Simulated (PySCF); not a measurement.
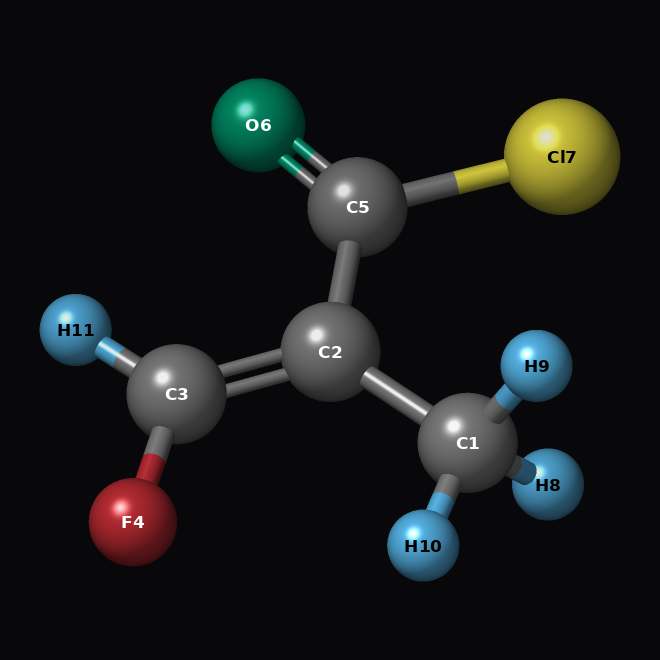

Computed geometry: GFN2-xTB optimisation. No frequency run is at hand to confirm it as a minimum. Method: B3LYP/pcJ-1 indirect spin-spin coupling, non-relativistic, gas phase (PySCF 2.14.0). Isotopes: 13C, 19F, 1H, 17O.

Give the spin–spin coupling constants of these pairs, with the number of bonds between them: C3/F4, C2/F4, F4/H11, C1/F4, F4/C5.

```json
{"pair": "C3, F4", "bonds apart": "1", "J (Hz)": "−363.9"}
{"pair": "C2, F4", "bonds apart": "2", "J (Hz)": "7.7"}
{"pair": "F4, H11", "bonds apart": "2", "J (Hz)": "87.4"}
{"pair": "C1, F4", "bonds apart": "3", "J (Hz)": "3.0"}
{"pair": "F4, C5", "bonds apart": "3", "J (Hz)": "12.1"}
```

Density functionals are unreliable for couplings to fluorine, so those rows may be far off.

The B3LYP/pcJ-1 indirect spin-spin coupling run behind this (11 atoms in its input) needed 34 s of wall time on one thread (processor not recorded).
